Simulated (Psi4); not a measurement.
# Energy and gradient calculation of CH4ClISi

- system: CH4ClISi, SMILES C[SiH](Cl)I
- method: PBE0/def2-SVP, RKS, core potentials def2 (Psi4 1.11)

The geometry comes from this level: PBE0-D4/def2-TZVP.

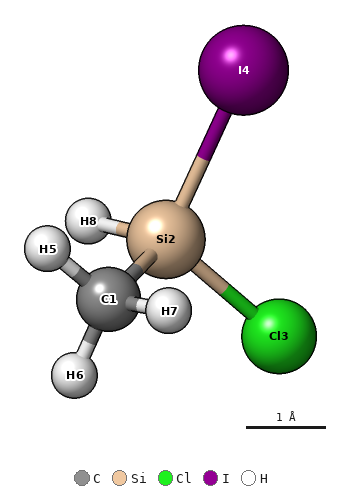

Fig. 1: The structure as given in the input (ball-and-stick view, seen at a tilt; atoms are numbered from 1 in the order of the input).

### Summary

```json
{"quantity": "outcome", "value": "converged"}
{"quantity": "total energy", "value": "−1087.433251 hartree"}
{"quantity": "basis functions", "value": "96"}
{"quantity": "largest force", "value": "0.339 eV/Å"}
{"quantity": "HOMO", "value": "−7.70 eV"}
{"quantity": "LUMO", "value": "−0.37 eV"}
{"quantity": "dipole moment", "value": "2.05 D"}
{"quantity": "hardware", "value": "1 thread of AMD EPYC (Zen 2), 16 GiB of memory available, shared host"}
{"quantity": "wall time", "value": "26 s"}
{"quantity": "peak memory", "value": "0.61 GiB"}
```

### Input file (run.py)
```python
import psi4

psi4.set_memory(1600000000)
psi4.set_num_threads(1)
psi4.core.set_output_file('ch4clisi.out', False)

mol = psi4.geometry("""
0 1
C     -0.025200     1.045200     0.000300
Si    -0.022200    -0.799700     0.151500
Cl     1.856800    -1.447500     0.659300
I     -0.683800    -1.811800    -1.966200
H     -1.026800     1.397900    -0.255400
H      0.278600     1.494400     0.949200
H      0.668400     1.365600    -0.778900
H     -0.953700    -1.301500     1.184300
units angstrom
symmetry c1
""")

psi4.set_options({
    'basis': 'def2-SVP',
    'scf_type': 'df',
    'damping_percentage': 30,
})

e, wfn = psi4.gradient("pbe0", molecule=mol, return_wfn=True)
print('gradient / Eh bohr^-1')
print(e.np.round(6))
print(f'energy = {wfn.energy():.10f} Eh')
for k, v in sorted(psi4.core.scalar_variables().items()):
    print(f'{k:45s} {v:18.10f}')
```

Run as:
```bash
python run.py
```

### The program's output
```
gradient() will perform analytic gradient computation.

   => Loading Basis Set <=

    Name: DEF2-SVP
    Role: ORBITAL
    Keyword: BASIS

    !!!  WARNING: ECP capability is in beta. Please check occupations closely.  !!!

         ---------------------------------------------------------
                                   SCF
                              RKS Reference
                        1 Threads,   1525 MiB Core
         ---------------------------------------------------------

  ==> Geometry <==

    Molecular point group: c1
    Full point group: C1

    Geometry (in Angstrom), charge = 0, multiplicity = 1:

       Center              X                  Y                   Z               Mass
    ------------   -----------------  -----------------  -----------------  -----------------
         C            0.090459645175     2.441119881754     1.074289879586    12.000000000000
         SI           0.093459645175     0.596219881754     1.225489879586    27.976926534650
         CL           1.972459645175    -0.051580118246     1.733289879586    34.968852682000
         I           -0.568140354825    -0.415880118246    -0.892210120414   126.904471900000
         H           -0.911140354825     2.793819881754     0.818589879586     1.007825032230
         H            0.394259645175     2.890319881754     2.023189879586     1.007825032230
         H            0.784059645175     2.761519881754     0.295089879586     1.007825032230
         H           -0.838040354825     0.094419881754     2.258289879586     1.007825032230

  Running in c1 symmetry.

  Rotational constants: A =      0.13126  B =      0.03620  C =      0.02988 [cm^-1]
  Rotational constants: A =   3935.14882  B =   1085.23928  C =    895.84653 [MHz]
  Nuclear repulsion =  312.291860389561350

  Charge       = 0
  Multiplicity = 1
  Electrons    = 66
  Nalpha       = 33
  Nbeta        = 33

  ==> Algorithm <==

  SCF Algorithm Type is DF.
  DIIS enabled.
  MOM disabled.
  Fractional occupation disabled.
  Guess Type is SAD.
  Energy threshold   = 1.00e-08
  Density threshold  = 1.00e-08
  Integral threshold = 1.00e-12

  ==> Primary Basis <==

  Basis Set: DEF2-SVP
    Blend: DEF2-SVP
    Number of shells: 44
    Number of basis functions: 96
    Number of Cartesian functions: 101
    Spherical Harmonics?: true
    Max angular momentum: 2

  Core potential: DEF2-SVP
    Number of shells: 4
    Number of ECP primitives: 29
    Number of ECP core electrons: 28
    Max angular momentum: 3

  ==> DFT Potential <==

   => LibXC <=

    Version 7.1.2

   => Composite Functional: PBE0 <=

    PBE0 Hyb-GGA Exchange-Correlation Functional

    Deriv               =              1
    GGA                 =           TRUE
    Meta                =          FALSE

    Exchange Hybrid     =           TRUE
    MP2 Hybrid          =          FALSE

   => Exchange Functionals <=

    0.7500   Perdew, Burke & Ernzerhof

   => Exact (HF) Exchange <=

    0.2500               HF

   => Correlation Functionals <=

    1.0000   Perdew, Burke & Ernzerhof

   => LibXC Density Thresholds  <==

    XC_HYB_GGA_XC_PBEH:  1.00E-15

   => Molecular Quadrature <=

    Radial Scheme          =       TREUTLER
    Pruning Scheme         =           NONE
    Nuclear Scheme         =       TREUTLER

    Blocking Scheme        =         OCTREE
    BS radius alpha        =              1
    Pruning alpha          =              1
    Radial Points          =             75
    Spherical Points       =            302
    Total Points           =         169840
    Total Blocks           =           1352
    Max Points             =            255
    Max Functions          =             94
    Weights Tolerance      =       1.00E-15

   => Loading Basis Set <=

    Name: (DEF2-SVP AUX)
    Role: JKFIT
    Keyword: DF_BASIS_SCF

  ==> Integral Setup <==

  DFHelper Memory: AOs need 0.047 GiB; user supplied 0.767 GiB.
  SCF_SUBTYPE=INCORE selected. In-core MEM_DF algorithm will be used.
  Using in-core AOs.

  ==> MemDFJK: Density-Fitted J/K Matrices <==

    J tasked:                   Yes
    K tasked:                   Yes
    wK tasked:                   No
    Memory [MiB]:               784
    Algorithm:                 Core
    Schwarz Cutoff:           1E-12
    Mask sparsity (%):       2.6910
    Fitting Condition:        1E-10

   => Auxiliary Basis Set <=

  Basis Set: (DEF2-SVP AUX)
    Blend: DEF2-UNIVERSAL-JKFIT
    Number of shells: 171
    Number of basis functions: 621
    Number of Cartesian functions: 788
    Spherical Harmonics?: true
    Max angular momentum: 5

  Cached 100.0% of DFT collocation blocks in 0.351 [GiB].

  Minimum eigenvalue in the overlap matrix is 6.6653291891E-03.
  Reciprocal condition number of the overlap matrix is 1.2631287976E-03.
    Using symmetric orthogonalization.

  ==> Pre-Iterations <==

  SCF Guess: Superposition of Atomic Densities via on-the-fly atomic UHF (no occupation information).

   -------------------------
    Irrep   Nso     Nmo
   -------------------------
     A         96      96
   -------------------------
    Total      96      96
   -------------------------

  ==> Iterations <==

                           Total Energy        Delta E     RMS |[F,P]|

   @DF-RKS iter SAD: -1084.40172680082014   -1.08440e+03   0.00000e+00
   @DF-RKS iter   1: -1087.15076475009437   -2.74904e+00   7.40948e-03 DIIS/ADIIS
   @DF-RKS iter   2: -1087.17522377564774   -2.44590e-02   7.12193e-03 DIIS/ADIIS/DAMP=30%
   @DF-RKS iter   3: -1086.41249004652695    7.62734e-01   9.72628e-04 DIIS/ADIIS/DAMP=30%
   @DF-RKS iter   4: -1087.11341012223329   -7.00920e-01   1.19435e-03 DIIS/ADIIS/DAMP=30%
   @DF-RKS iter   5: -1087.32582722038433   -2.12417e-01   6.65359e-04 DIIS/ADIIS/DAMP=30%
   @DF-RKS iter   6: -1087.36677887799397   -4.09517e-02   3.93041e-04 DIIS/ADIIS/DAMP=30%
   @DF-RKS iter   7: -1087.38702610497080   -2.02472e-02   2.29760e-04 DIIS/ADIIS/DAMP=30%
   @DF-RKS iter   8: -1087.41027341762242   -2.32473e-02   1.19779e-04 DIIS/ADIIS/DAMP=30%
   @DF-RKS iter   9: -1087.42291378268146   -1.26404e-02   7.12892e-05 DIIS/DAMP=30%
   @DF-RKS iter  10: -1087.42694355356207   -4.02977e-03   3.85902e-05 DIIS/DAMP=30%
   @DF-RKS iter  11: -1087.42939434702612   -2.45079e-03   1.43424e-05 DIIS/DAMP=30%
   @DF-RKS iter  12: -1087.43165429581973   -2.25995e-03   5.09665e-06 DIIS/DAMP=30%
   @DF-RKS iter  13: -1087.43281212966281   -1.15783e-03   3.63841e-06 DIIS/DAMP=30%
   @DF-RKS iter  14: -1087.43299237154042   -1.80242e-04   1.74483e-06 DIIS/DAMP=30%
   @DF-RKS iter  15: -1087.43306302131555   -7.06498e-05   3.13438e-07 DIIS/DAMP=30%
   @DF-RKS iter  16: -1087.43326774304637   -2.04722e-04   3.89124e-07 DIIS/DAMP=30%
   @DF-RKS iter  17: -1087.43325057215361    1.71709e-05   3.06234e-07 DIIS/DAMP=30%
   @DF-RKS iter  18: -1087.43323424150913    1.63306e-05   6.02766e-08 DIIS/DAMP=30%
   @DF-RKS iter  19: -1087.43324988428571   -1.56428e-05   9.29671e-08 DIIS/DAMP=30%
   @DF-RKS iter  20: -1087.43324682417915    3.06011e-06   4.35425e-08 DIIS/DAMP=30%
   @DF-RKS iter  21: -1087.43324941949777   -2.59532e-06   3.50071e-08 DIIS/DAMP=30%
   @DF-RKS iter  22: -1087.43324904069436    3.78803e-07   1.45167e-08 DIIS/DAMP=30%
   @DF-RKS iter  23: -1087.43324986363723   -8.22943e-07   7.51135e-09 DIIS/DAMP=30%
   @DF-RKS iter  24: -1087.43325039685169   -5.33214e-07   4.61043e-09 DIIS/DAMP=30%
   @DF-RKS iter  25: -1087.43325030109168    9.57600e-08   1.54695e-09 DIIS/DAMP=30%
   @DF-RKS iter  26: -1087.43325067804585   -3.76954e-07   1.39199e-09 DIIS/DAMP=30%
   @DF-RKS iter  27: -1087.43325077741724   -9.93714e-08   1.14447e-09 DIIS/DAMP=30%
   @DF-RKS iter  28: -1087.43325079209148   -1.46742e-08   9.64792e-10 DIIS/DAMP=30%
   @DF-RKS iter  29: -1087.43325081454145   -2.24500e-08   4.76544e-10 DIIS/DAMP=30%
   @DF-RKS iter  30: -1087.43325080365207    1.08894e-08   2.47102e-10 DIIS/DAMP=30%
   @DF-RKS iter  31: -1087.43325079454053    9.11155e-09   9.96160e-11 DIIS/DAMP=30%
  Energy and wave function converged.

  ==> Post-Iterations <==

   Electrons on quadrature grid:
      Ntotal   =   65.9999945628 ; deviation = -5.437e-06

    Orbital Energies [Eh]
    ---------------------

    Doubly Occupied:

       1A   -101.680116     2A    -66.307793     3A    -10.244569
       4A     -9.532893     5A     -7.271684     6A     -7.265588
       7A     -7.265365     8A     -6.897366     9A     -5.396158
      10A     -4.912129    11A     -4.901658    12A     -4.901374
      13A     -3.735461    14A     -3.733489    15A     -3.730644
      16A     -1.939587    17A     -1.936017    18A     -1.935772
      19A     -1.926670    20A     -1.926665    21A     -0.856499
      22A     -0.744954    23A     -0.714580    24A     -0.535792
      25A     -0.452517    26A     -0.448946    27A     -0.402189
      28A     -0.392733    29A     -0.377934    30A     -0.331918
      31A     -0.327969    32A     -0.284746    33A     -0.282943

    Virtual:

      34A     -0.013600    35A      0.023806    36A      0.051571
      37A      0.074027    38A      0.105917    39A      0.119113
      40A      0.125455    41A      0.216603    42A      0.268774
      43A      0.301287    44A      0.309709    45A      0.321762
      46A      0.344928    47A      0.369434    48A      0.398961
      49A      0.412564    50A      0.430869    51A      0.434434
      52A      0.475820    53A      0.513947    54A      0.525885
      55A      0.563862    56A      0.564578    57A      0.584451
      58A      0.594375    59A      0.612707    60A      0.655652
      61A      0.665837    62A      0.677276    63A      0.692779
      64A      0.721830    65A      0.765731    66A      0.788709
      67A      0.821403    68A      0.848029    69A      0.876237
      70A      0.915158    71A      0.948993    72A      0.992208
      73A      1.010879    74A      1.027609    75A      1.259298
      76A      1.276601    77A      1.359841    78A      1.516580
      79A      1.604762    80A      1.630232    81A      1.752018
      82A      1.758910    83A      1.854342    84A      1.964496
      85A      1.967395    86A      2.098614    87A      2.239854
      88A      2.431477    89A      2.440267    90A      2.705065
      91A      2.916547    92A      2.918397    93A     18.612817
      94A     18.620630    95A     18.805522    96A     55.965903

    Final Occupation by Irrep:
              A
    DOCC [    33 ]
    NA   [    33 ]
    NB   [    33 ]

  @DF-RKS Final Energy: -1087.43325079454053

   => Energetics <=

    Nuclear Repulsion Energy =            312.2918603895613501
    One-Electron Energy =               -2230.5728377937934965
    Two-Electron Energy =                 889.9867648672947098
    DFT Exchange-Correlation Energy =     -59.1390382576030902
    Empirical Dispersion Energy =           0.0000000000000000
    VV10 Nonlocal Energy =                  0.0000000000000000
    Total Energy =                      -1087.4332507945402995

Computation Completed

Properties will be evaluated at   0.000000,   0.000000,   0.000000 [a0]

Properties computed using the SCF density matrix

 Multipole Moments:

 ------------------------------------------------------------------------------------
     Multipole            Electronic (a.u.)      Nuclear  (a.u.)        Total (a.u.)
 ------------------------------------------------------------------------------------

 L = 1.  Multiply by 2.5417464519 to convert [e a0] to [Debye]
 Dipole X            :        -39.2244678           38.9446790           -0.2797888
 Dipole Y            :        -37.5757361           38.2858743            0.7101382
 Dipole Z            :        -68.0650484           68.3295337            0.2644853
 Magnitude           :                                                    0.8077937

 ------------------------------------------------------------------------------------

	total time  =         20 seconds =       0.33 minutes

         ------------------------------------------------------------
                                   SCF GRAD
         ------------------------------------------------------------

  ==> Geometry <==

    Molecular point group: c1
    Full point group: C1

    Geometry (in Angstrom), charge = 0, multiplicity = 1:

       Center              X                  Y                   Z               Mass
    ------------   -----------------  -----------------  -----------------  -----------------
         C            0.090459645175     2.441119881754     1.074289879586    12.000000000000
         SI           0.093459645175     0.596219881754     1.225489879586    27.976926534650
         CL           1.972459645175    -0.051580118246     1.733289879586    34.968852682000
         I           -0.568140354825    -0.415880118246    -0.892210120414   126.904471900000
         H           -0.911140354825     2.793819881754     0.818589879586     1.007825032230
         H            0.394259645175     2.890319881754     2.023189879586     1.007825032230
         H            0.784059645175     2.761519881754     0.295089879586     1.007825032230
         H           -0.838040354825     0.094419881754     2.258289879586     1.007825032230

  Nuclear repulsion =  312.291860389561350

  ==> Basis Set <==

  Basis Set: DEF2-SVP
    Blend: DEF2-SVP
    Number of shells: 44
    Number of basis functions: 96
    Number of Cartesian functions: 101
    Spherical Harmonics?: true
    Max angular momentum: 2

  Core potential: DEF2-SVP
    Number of shells: 4
    Number of ECP primitives: 29
    Number of ECP core electrons: 28
    Max angular momentum: 3

  ==> DFJKGrad: Density-Fitted SCF Gradients <==

    Gradient:                    1
    J tasked:                  Yes
    K tasked:                  Yes
    wK tasked:                  No
    Integrals threads:           1
    Memory [MiB]:             1144
    Schwarz Cutoff:          1E-12
    Fitting Condition:       1E-10

   => Auxiliary Basis Set <=

  Basis Set: (DEF2-SVP AUX)
    Blend: DEF2-UNIVERSAL-JKFIT
    Number of shells: 171
    Number of basis functions: 621
    Number of Cartesian functions: 788
    Spherical Harmonics?: true
    Max angular momentum: 5

  ==> DFT Potential <==

   => LibXC <=

    Version 7.1.2

   => Composite Functional: PBE0 <=

    PBE0 Hyb-GGA Exchange-Correlation Functional

    Deriv               =              1
    GGA                 =           TRUE
    Meta                =          FALSE

    Exchange Hybrid     =           TRUE
    MP2 Hybrid          =          FALSE

   => Exchange Functionals <=

    0.7500   Perdew, Burke & Ernzerhof

   => Exact (HF) Exchange <=

    0.2500               HF

   => Correlation Functionals <=

    1.0000   Perdew, Burke & Ernzerhof

   => LibXC Density Thresholds  <==

    XC_HYB_GGA_XC_PBEH:  1.00E-15

   => Molecular Quadrature <=

    Radial Scheme          =       TREUTLER
    Pruning Scheme         =           NONE
    Nuclear Scheme         =       TREUTLER

    Blocking Scheme        =         OCTREE
    BS radius alpha        =              1
    Pruning alpha          =              1
    Radial Points          =             75
    Spherical Points       =            302
    Total Points           =         169840
    Total Blocks           =           1352
    Max Points             =            255
    Max Functions          =             94
    Weights Tolerance      =       1.00E-15

  -Total Gradient:
     Atom            X                  Y                   Z
    ------   -----------------  -----------------  -----------------
       1        0.000370647767     0.002699385709     0.000057160299
       2        0.002606481355    -0.000067435803     0.000120511215
       3       -0.006100313892     0.001909726785    -0.001639955356
       4        0.001154487939     0.001141127316     0.002859769164
       5        0.005192249049    -0.002169203117     0.001292997097
       6       -0.001564106224    -0.002384398442    -0.004909292483
       7       -0.003756203431    -0.001873560670     0.004120320500
       8        0.002169168821     0.000821226256    -0.001793220566

	total time  =          3 seconds =       0.05 minutes
```

### Standard output
```
gradient / Eh bohr^-1
[[ 3.710e-04  2.699e-03  5.700e-05]
 [ 2.606e-03 -6.700e-05  1.210e-04]
 [-6.100e-03  1.910e-03 -1.640e-03]
 [ 1.154e-03  1.141e-03  2.860e-03]
 [ 5.192e-03 -2.169e-03  1.293e-03]
 [-1.564e-03 -2.384e-03 -4.909e-03]
 [-3.756e-03 -1.874e-03  4.120e-03]
 [ 2.169e-03  8.210e-04 -1.793e-03]]
energy = -1087.4332507945 Eh
CURRENT ENERGY                                  -1087.4332507945
CURRENT REFERENCE ENERGY                        -1087.4332507945
DD SOLVATION ENERGY                                 0.0000000000
DFT FUNCTIONAL TOTAL ENERGY                     -1087.4332507945
DFT TOTAL ENERGY                                -1087.4332507945
DFT VV10 ENERGY                                     0.0000000000
DFT XC ENERGY                                     -59.1390382576
GRID ELECTRONS ALPHA                               32.9999972814
GRID ELECTRONS BETA                                32.9999972814
GRID ELECTRONS TOTAL                               65.9999945628
NUCLEAR REPULSION ENERGY                          312.2918603896
ONE-ELECTRON ENERGY                             -2230.5728377938
PCM POLARIZATION ENERGY                             0.0000000000
PE ENERGY                                           0.0000000000
SCF ITERATION ENERGY                            -1087.4332507945
SCF ITERATIONS                                     31.0000000000
SCF TOTAL ENERGY                                -1087.4332507945
TWO-ELECTRON ENERGY                               889.9867648673
XC GRID RADIAL POINTS                              75.0000000000
XC GRID SPHERICAL POINTS                          302.0000000000
XC GRID TOTAL POINTS                           169840.0000000000
```

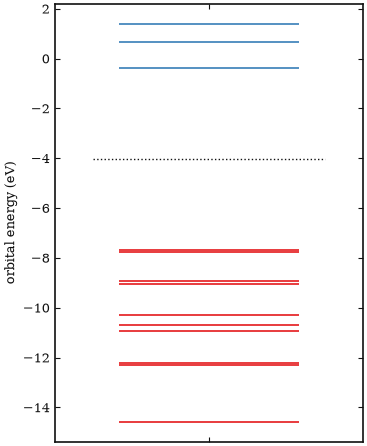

Fig. 2: Orbital energies near the frontier; the dotted line parts filled from empty levels, and levels within 0.02 eV of each other stand side by side. Highest filled −7.70 eV, lowest empty −0.37 eV, 7.33 eV apart.
